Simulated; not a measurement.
Single-point calculation, with input and output: AcBr$_{3}$

- system: AcBr$_{3}$ (P6₃/m, 8 atoms in the cell)
- method: DFT, PBE, plane waves, PAW, Ueff = 4 eV on Ac f, no spin polarisation

The structure was built on a prototype by a generator; it need not be a known phase.

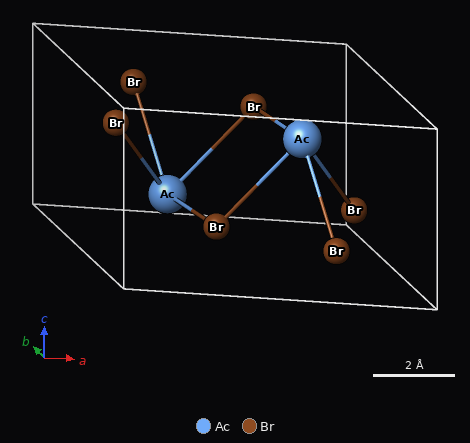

The structure as given in the input (ball-and-stick view of the cell of the calculation, seen slightly off an axis). Near neighbours in the crystal (not all of them lie inside the picture): Ac has 9 Br at 3.19 to 3.20 Å; Br has 3 Ac at 3.19 to 3.20 Å.

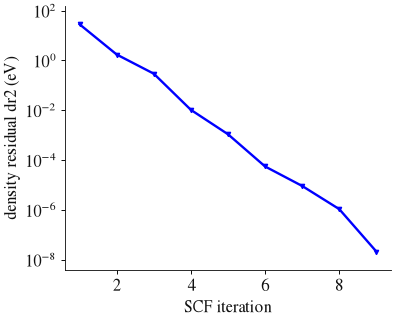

Convergence of the self-consistent field: density residual dr2 against the SCF iteration. The residual falls at every step.

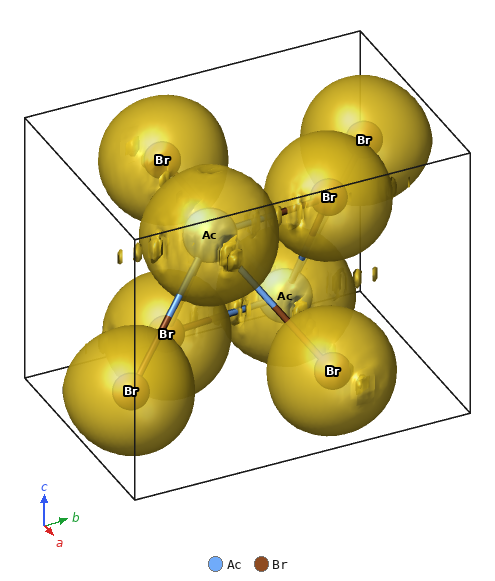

Isosurface of the valence electron density at 0.4 e/Å³ (yellow), seen slightly off an axis. Sticks mark near contacts. The outline is the cell set on symmetry axes. At this value the density breaks into separate islands; it holds about 75 % of the electrons treated as valence (semicore included). It is pinched off along the Ac–Br (3.19 Å) contacts. On the grid the lowest density along these lines, outside the cores, is 0.19 e/Å³ (Ac–Br, 3.19 Å). In a PAW calculation such maps are meaningful between the atoms, not at the nuclei.

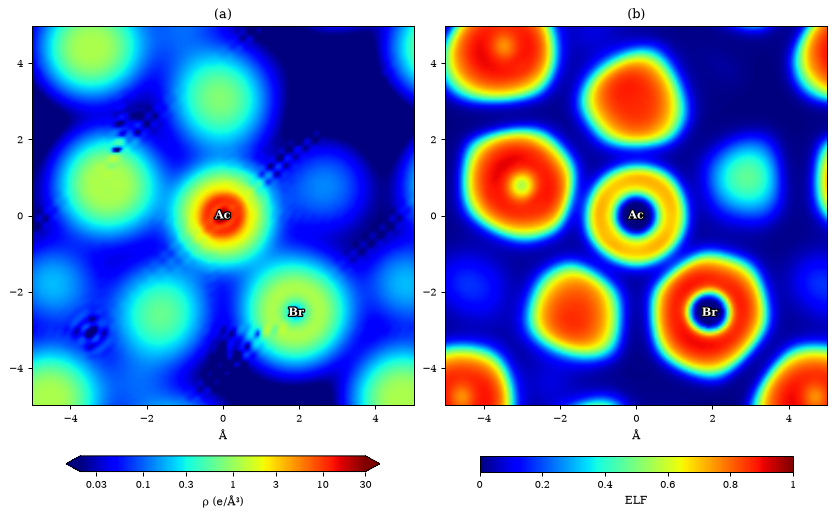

(a) valence pseudo-density; (b) electron localisation function on the (111) plane of the conventional cell. Atoms in the plane: Ac and Br. Ac–Br (3.19 Å): the density is about 0.19 e/Å³ at the midpoint; the ELF peaks at about 0.90 in the valence shell of Br, 0.9 Å from its nucleus, and drops to about 0.15 between the two atoms. The density dies away to nearly zero in the voids. The strong features right at Ac lie inside the PAW spheres (semicore, d or f shells) and say nothing about bonding.

The input that produced these results follows, with the program's output.

## Input file
```yaml
crystal:
  lattice:
    - [8.063582016023, 2.834526396514e-20, 3.229413049886e-34]
    - [-4.031791008012, 6.983266871375, 2.97992700966e-19]
    - [1.874821145848e-34, 1.997612478304e-19, 4.697469687995]
  atoms:
    - { symbol: Ac, position: [0.3333333333333, 0.6666666666667, 0.25] }
    - { symbol: Ac, position: [0.6666666666667, 0.3333333333333, 0.75] }
    - { symbol: Br, position: [0.3817928863801, 0.2962025633205, 0.25] }
    - { symbol: Br, position: [0.7037974366795, 0.08559032305957, 0.25] }
    - { symbol: Br, position: [0.9144096769404, 0.6182071136199, 0.25] }
    - { symbol: Br, position: [0.6182071136199, 0.7037974366795, 0.75] }
    - { symbol: Br, position: [0.2962025633205, 0.9144096769404, 0.75] }
    - { symbol: Br, position: [0.08559032305957, 0.3817928863801, 0.75] }
basis:
  ecutwfc: 600
  ecutrho_ratio: 5
kpoints:
  mp_grid: { grid: [6, 6, 9] }
hamiltonian:
  xc: pbe
  hubbard: { sites: [{ species: Ac, l: f, u_eff: 4.0 }], double_counting: amf }
scf:
  occupations: { method: gaussian, width: 0.05 }
output:
  forces: true
  stress: true
  write_density: true
  write_potential: true
  elf: true
  volumetric_format: npy
```

Run as:
```bash
dft run input.yaml --threads 8 --pin off --max-ram 12288MiB --backend cpu --events-out ev --progress --plain --runs-dir out
```

## Log
```
Ac: projections on atomic orbitals take those of the free atom [Xe 4f14] 5d10 5f0 6s2 6p6 6d1 7s2, of charge +0.00 (hamiltonian.pseudopotentials.projection_atoms); the dataset's partial waves leave at most 8.6e-6 of an orbital's norm unspanned inside its sphere
Br: projections on atomic orbitals take those of the free atom [Ar 3d10] 4s2 4p5, of charge +0.00 (hamiltonian.pseudopotentials.projection_atoms); the dataset's partial waves leave at most 2.8e-6 of an orbital's norm unspanned inside its sphere
Engine: dft, aarch64-unknown-linux-gnu
Pseudopotentials: kind: paw
Pseudopotential: Ac, paw, valence charge 21, recommended cutoff 590 eV (normal), Ac.paw
Pseudopotential: Br, paw, valence charge 7, recommended cutoff 420 eV (normal), Br.paw
Functional definition: PBE
  parameter kappa = 0.804
  parameter beta = 0.06672455060314922
  exchange = pbe_x(kappa = kappa, mu = beta*pi^2/3)
  correlation = pbe_c(beta = beta)
Crystal: 8 atoms, lattice volume = 264.515 Å³
Basis set: ecut = 600 eV, 8869 PW (Γ), exchange–correlation on 150×150×90 points (8 copies of the dense FFT grid, shifted against one another)
Bands: 51, of which v1, the nominal top of the filled ones, is band 42 counted from 1 (41 counted from 0)
Symmetry: 12 space group operations
Space group: P63/m (ITA 176), of the structure as read, at distance tolerance 6.4e-5 Å
k-points: 40 of 324
Non-local potential: Ac, projectors of the file, l = 0: 3, l = 1: 3, l = 2: 3, l = 3: 3
Non-local potential: Br, projectors of the file, l = 0: 2, l = 1: 2, l = 2: 2
PAW form: soft (Blöchl's): semilocal exchange-correlation on the pseudo side does not see the compensation charge
PAW one-centre angular grid: Ac, 590 points (default); XC on 64 Gauss nodes
PAW one-centre angular grid: Br, 110 points (default); XC on 64 Gauss nodes
Initial density: superposition of atomic densities (chi_scale 0.1, normalization cell, long waves of neutral atoms under a Hubbard term (reshape's long-wave potential 0.07 eV rms, cloud 3.35 Å wide))
Initial wavefunctions: pseudopotential atomic-orbital guess
Functional: x = pbe(κ = 0.804, μ = 0.2195149727645171), c = pbe(β = 0.06672455060314922)
SCF iter   1: F=—  HF=-48792.056988 eV  |F-HF|=—  |Δ(HF+E_count)|=         —  Δρ=5.74e-2  dr2=2.81e1  ethr=3.10e-3  ⟨swp⟩=19.1  Hψ=15136  notcnv=0
preconditioner: auto → Resta (q_TF=auto, 2.254 Å⁻¹)  ε∞=4.5  [insulator: Δε(μ)=2.095 eV  Ē_g=9.424 eV  σ=0.050 eV  W_gap=1.00  n_scr=56 (ndim 8)  ℏωp=17.7 eV  f_vac=0.074  D(μ)=0.00/eV (n_scr^D=0)  ε∞_Penn≈4.5]
SCF iter   2: F=—  HF=-48785.565301 eV  |F-HF|=—  |Δ(HF+E_count)|=    6.49e0  Δρ=1.53e-2  dr2=1.72e0  ethr=3.10e-3  ⟨swp⟩=9.4  Hψ=7203  notcnv=0  defer=164
SCF iter   3: F=—  HF=-48785.068669 eV  |F-HF|=—  |Δ(HF+E_count)|=   4.97e-1  Δρ=7.12e-3  dr2=2.92e-1  ethr=2.05e-3  ⟨swp⟩=6.1  Hψ=3771  notcnv=0  defer=170
SCF iter   4: F=—  HF=-48784.997103 eV  |F-HF|=—  |Δ(HF+E_count)|=   7.16e-2  Δρ=1.67e-3  dr2=1.03e-2  ethr=3.48e-4  ⟨swp⟩=6.8  Hψ=4257  notcnv=0  defer=181
SCF iter   5: F=—  HF=-48785.001361 eV  |F-HF|=—  |Δ(HF+E_count)|=   4.26e-3  Δρ=4.05e-4  dr2=1.08e-3  ethr=1.23e-5  ⟨swp⟩=3.4  Hψ=3356  notcnv=0  defer=159
SCF iter   6: F=—  HF=-48785.002329 eV  |F-HF|=—  |Δ(HF+E_count)|=   9.68e-4  Δρ=1.09e-4  dr2=5.49e-5  ethr=1.28e-6  ⟨swp⟩=2.2  Hψ=2997  notcnv=0  defer=157
SCF iter   7: F=—  HF=-48785.002278 eV  |F-HF|=—  |Δ(HF+E_count)|=   5.01e-5  Δρ=3.87e-5  dr2=9.04e-6  ethr=6.54e-8  ⟨swp⟩=2.1  Hψ=3305  notcnv=0  defer=157
SCF iter   8: F=—  HF=-48785.002282 eV  |F-HF|=—  |Δ(HF+E_count)|=   3.12e-6  Δρ=1.15e-5  dr2=1.06e-6  ethr=1.08e-8  ⟨swp⟩=2.6  Hψ=3273  notcnv=0  defer=157
SCF iter   9: F=-48785.002282 eV  HF=-48785.002282 eV  |F-HF|=7.55e-9  |Δ(HF+E_count)|=   5.64e-7  Δρ=2.18e-6  dr2=2.10e-8  ethr=1.19e-10  ⟨swp⟩=31.2  Hψ=26667  notcnv=0
SCF 1 converged in 9 iterations: F = -48785.002282 eV  dr2 = 2.10e-8
  greatest PAW one-centre occupation: 0.994 electrons in one spin orbital (limit 2), on the Ac atom at site 1 (counted from 0), in its partial waves of l = 2
SCF converged after 9 iterations
Free energy (F): -48785.002282 eV
Harris-Foulkes:  -48785.002282 eV  (|F-HF|=7.55e-9)
Internal energy: -48785.002282 eV  (E = F + TS)
E sigma→0 (E₀):  -48785.002282 eV
Fermi energy:    7.148968 eV
--- Per-component energies (eV) ---
  E_band       = -1533.146359
  E_kinetic    = 1596.276193
  E_local      = -9969.245996  (includes V_loc(G=0)·N_el)
  E_nonlocal   = 1683.566997
  E_hartree    = 3585.137156
  E_xc         = -2826.184609
  E_vxc        = -1070.659990  (∫ρ·V_xc dr)
  E_hubbard    = -0.001603  (on-site DFT+U / exact-exchange correction)
  E_vhub       = -0.003205  (the Hubbard potential's part of the band-sum identity)
  E_paw        = -36781.650983  (= ΣΔE_a)
  E_vpaw       = -943.355972  (= ΣTr[D̂ρ^β])
  E_aug_tail   = 0.001320  (compensation charges beyond the density's cutoff)
  E_ewald      = -6072.900757
  E_smearing   = -0.000000  (= −TS)
  E_closure    = -0.000000  (closes the sum)
  Σ components = -48785.002282   (vs F -48785.002282, Δ=0.00e0)
DFT+U double counting: amf (around mean field; hamiltonian.hubbard.double_counting)
--- Forces (eV/Å), atoms counted from 1 ---
  atom   1  Ac    -0.00000000    -0.00000000     0.00000000
  atom   2  Ac     0.00000000     0.00000000     0.00000000
  atom   3  Br     0.00062951     0.00018862     0.00000000
  atom   4  Br    -0.00047811     0.00045086    -0.00000000
  atom   5  Br    -0.00015141    -0.00063949     0.00000000
  atom   6  Br    -0.00062951    -0.00018862     0.00000000
  atom   7  Br     0.00047811    -0.00045086     0.00000000
  atom   8  Br     0.00015141     0.00063949    -0.00000000
  max |Σ_I F_I| component: 6.34e-18 eV/Å
--- Stress (GPa, compression-positive) ---
        1.301631      -0.000000      -0.000000
        0.000000       1.301631      -0.000000
       -0.000000      -0.000000       1.305244
  P = ⅓ Tr σ = 1.3028 GPa (13.028 kbar)
--- Band table (eV; the first three rows and the last of 40) ---
  k-point 0: bands = ["-67.7904", "-67.7904", "-67.7904", "-67.7904", "-67.7859", "-67.7859", "-67.7846", "-67.7846", "-67.7846", "-67.7846", "-28.5317", "-28.5281", "-9.1191", "-9.1191", "-8.7298", "-8.7298", "-8.5791", "-8.2359", "-8.1902", "-7.8442", "-7.4870", "-7.4870", "-7.0389", "-7.0389", "2.0182", "2.4157", "2.8564", "2.8564", "3.2516", "3.3206", "3.3206", "3.5218", "3.5218", "3.5627", "3.5627", "3.7890", "4.2725", "4.2725", "4.5717", "5.0703", "5.1106", "5.1106", "9.1869", "9.8466", "9.8466", "10.0135", "10.3216", "10.3216", "10.7854", "10.8789", "10.8789"]
  k-point 1: bands = ["-67.7904", "-67.7904", "-67.7904", "-67.7904", "-67.7859", "-67.7859", "-67.7846", "-67.7846", "-67.7846", "-67.7846", "-28.5311", "-28.5276", "-9.0859", "-9.0859", "-8.7592", "-8.7045", "-8.7045", "-8.4723", "-7.9887", "-7.6200", "-7.5198", "-7.5198", "-7.0838", "-7.0838", "2.0369", "2.5128", "2.8583", "2.8583", "3.0090", "3.0090", "3.2816", "3.5493", "3.5493", "3.7925", "3.8813", "3.8813", "4.2952", "4.2952", "4.5572", "4.8525", "5.0353", "5.0353", "9.2844", "9.8141", "9.8141", "10.3158", "10.3356", "10.3356", "10.7445", "10.9662", "10.9662"]
  k-point 2: bands = ["-67.7904", "-67.7904", "-67.7904", "-67.7904", "-67.7859", "-67.7859", "-67.7846", "-67.7846", "-67.7846", "-67.7846", "-28.5295", "-28.5266", "-9.0033", "-8.9914", "-8.9914", "-8.7965", "-8.6397", "-8.6397", "-7.6811", "-7.6033", "-7.6033", "-7.3368", "-7.2086", "-7.2086", "2.1042", "2.7323", "2.7323", "2.7786", "2.8463", "2.8463", "3.3778", "3.5424", "3.5424", "3.7556", "4.2430", "4.2430", "4.3592", "4.3592", "4.3897", "4.4980", "4.8505", "4.8505", "9.5328", "9.8207", "9.8207", "10.4988", "10.4988", "10.5690", "11.0984", "11.0984", "11.1384"]
  k-point 39: bands = ["-67.7904", "-67.7904", "-67.7904", "-67.7904", "-67.7859", "-67.7859", "-67.7846", "-67.7846", "-67.7846", "-67.7846", "-28.5256", "-28.5256", "-9.3159", "-9.3159", "-8.7707", "-8.5383", "-8.3366", "-8.3366", "-7.9843", "-7.9843", "-7.7192", "-7.5145", "-6.9977", "-6.9977", "2.0675", "2.0675", "2.4182", "2.7083", "2.8996", "2.8996", "3.6942", "3.7550", "3.7550", "3.8151", "4.0822", "4.0822", "4.3475", "4.3475", "4.7202", "4.7586", "4.7586", "4.8666", "10.4666", "10.5187", "10.5187", "10.6945", "10.8790", "10.8790", "11.1007", "11.1007", "11.3307"]
Occupation matrices written to [file]
```

## File rho_z.tsv
```
# z_ang	rho[e/angstrom^3]
# format = dft-planar-average/11
# lattice	8.063582016	0.000000000	0.000000000
# lattice	-4.031791008	6.983266871	0.000000000
# lattice	0.000000000	-0.000000000	4.697469688
# sites	8
# site	89	-0.000000000	4.655511248	1.174367422
# site	89	4.031791008	2.327755624	3.523102266
# site	35	1.884391421	2.068461548	1.174367422
# site	35	5.330046058	0.597700068	1.174367422
# site	35	4.880935544	4.317105256	1.174367422
# site	35	2.147399587	4.914805324	3.523102266
# site	35	-1.298255050	6.385566804	3.523102266
# site	35	-0.849144536	2.666161615	3.523102266
0.000000	1.303681e-1
0.104388	1.362164e-1
0.208776	1.536896e-1
0.313165	1.823632e-1
0.417553	2.208619e-1
0.521941	2.662590e-1
0.626329	3.185990e-1
0.730718	3.867044e-1
0.835106	4.509412e-1
0.939494	4.781501e-1
1.043882	5.063628e-1
1.148270	5.445855e-1
1.252659	5.285939e-1
1.357047	4.886446e-1
1.461435	4.684608e-1
1.565823	4.223839e-1
1.670211	3.506401e-1
1.774600	2.910277e-1
1.878988	2.429330e-1
1.983376	2.005163e-1
2.087764	1.666889e-1
2.192153	1.435087e-1
2.296541	1.318322e-1
2.400929	1.318322e-1
2.505317	1.435087e-1
2.609705	1.666889e-1
2.714094	2.005163e-1
2.818482	2.429330e-1
2.922870	2.910277e-1
3.027258	3.506401e-1
3.131646	4.223839e-1
3.236035	4.684608e-1
3.340423	4.886446e-1
3.444811	5.285939e-1
3.549199	5.445855e-1
3.653588	5.063628e-1
3.757976	4.781501e-1
3.862364	4.509412e-1
3.966752	3.867044e-1
4.071140	3.185990e-1
4.175529	2.662590e-1
4.279917	2.208619e-1
4.384305	1.823632e-1
4.488693	1.536896e-1
4.593081	1.362164e-1
```

## Summary

- outcome: converged
- space group (tolerance 0.01 Å): P6₃/m (176)
- electrons treated: 84
- free energy: −48785.0023 eV
- Fermi energy: 7.149 eV
- gap on the k-point mesh: 4.08 eV
- pressure: 1.30 GPa
- largest force (length of the vector): 0.001 eV/Å
- hardware: 8 threads of Arm Neoverse V2, 24 GiB of memory available, shared host
- wall time: 14 s (CPU time 1.7 min)
- peak memory: 2.7 GiB

## Notes

Settings chosen away from the usual ones: kpoints.mp_grid.grid = [6, 6, 9], hamiltonian.hubbard = {"sites": [{"species": "Ac", "l": "f", "u_eff": 4.0}], "double_counting": "amf"}. Spin–orbit coupling is left out, which matters for Ac.
